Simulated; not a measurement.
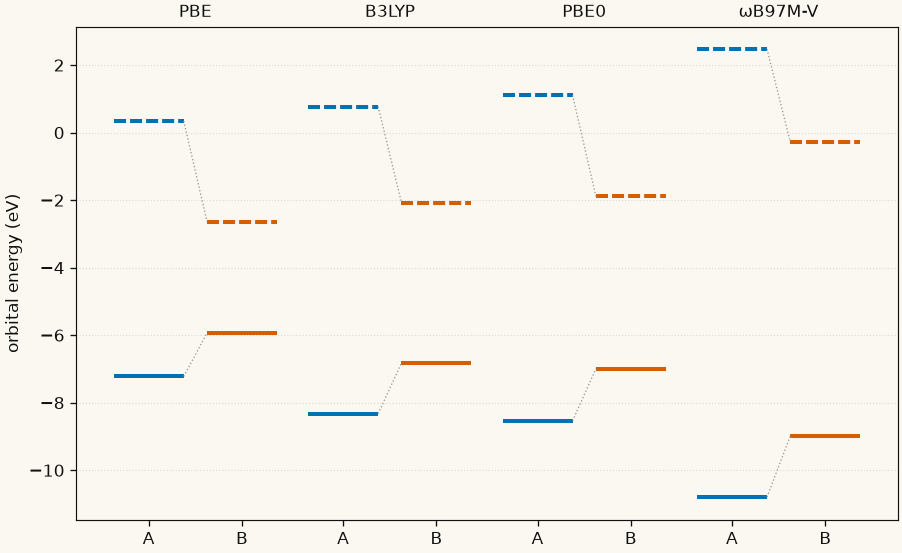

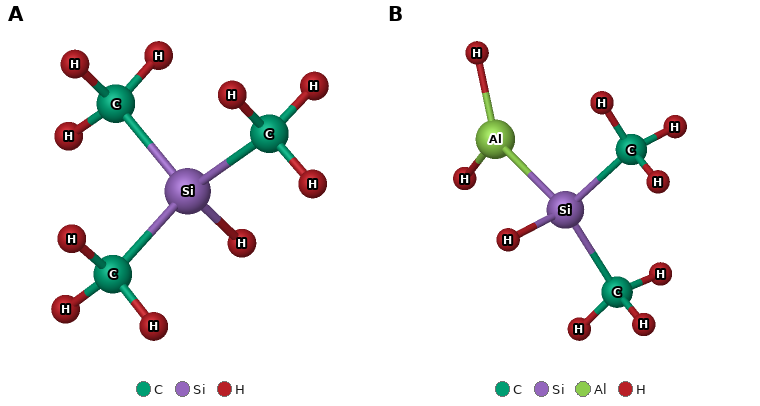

One change: A, C₃H₁₀Si (SMILES C[SiH](C)C), becomes B, C₂H₉AlSi (SMILES C[SiH](C)[AlH2]). CH₃ on Si is replaced by AlH₂. HOMO (solid) and LUMO (dashed) computed in def2-TZVPP at PBE0-D4/def2-TZVP geometries, both minima by their frequencies, gas phase. Empty levels above zero depend strongly on the basis.

What does the change do to HOMO and LUMO?

Answer. PBE: the HOMO rises by 1.29 eV, the LUMO falls by 2.98 eV, and the separation goes from 7.56 to 3.29 eV. B3LYP: the HOMO rises by 1.50 eV, the LUMO falls by 2.85 eV, and the separation goes from 9.10 to 4.75 eV. PBE0: the HOMO rises by 1.54 eV, the LUMO falls by 2.99 eV, and the separation goes from 9.64 to 5.11 eV. ωB97M-V: the HOMO rises by 1.81 eV, the LUMO falls by 2.75 eV, and the separation goes from 13.27 to 8.70 eV.

Do the functionals agree on the effect?

Answer. They agree on the direction for both levels; the HOMO shift lies between 1.29 and 1.81 eV and the LUMO shift between −2.99 and −2.75 eV, while the separations themselves differ by up to 5.7 eV between functionals.
